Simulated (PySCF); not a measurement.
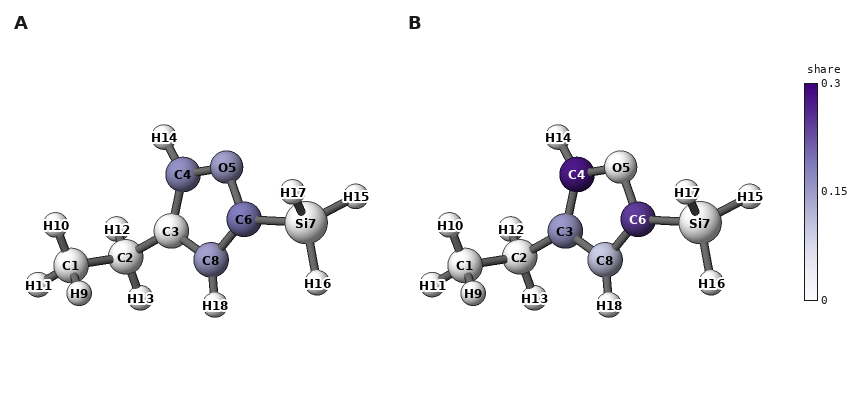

Each panel colours the atoms by their Löwdin share in one orbital (up to four of the largest shares; other atoms are shown as zero). Computed geometry: GFN2-xTB optimisation. No frequency run is at hand to confirm it as a minimum. Level of theory: PBE0/def2-SVPD (PySCF 2.14.0).

### The panels show the HOMO, LUMO, in some order. Which is which?

A: LUMO, −0.21 eV; C6 0.19, C4 0.17, C8 0.15, O5 0.15
B: HOMO, −6.53 eV; C4 0.28, C6 0.24, C3 0.16, C8 0.10

The geometry is semi-empirical. Around Si such bond lengths and angles can be off by a tenth of an ångström or more and by several degrees, and values that hang on the shape move with them.

Cost: the TDDFT PBE0/def2-SVPD run behind this (18 atoms in its input) took 61 s of wall time on one thread of Arm Neoverse V1, with a peak memory of 0.93 GiB. The host was shared with other jobs.
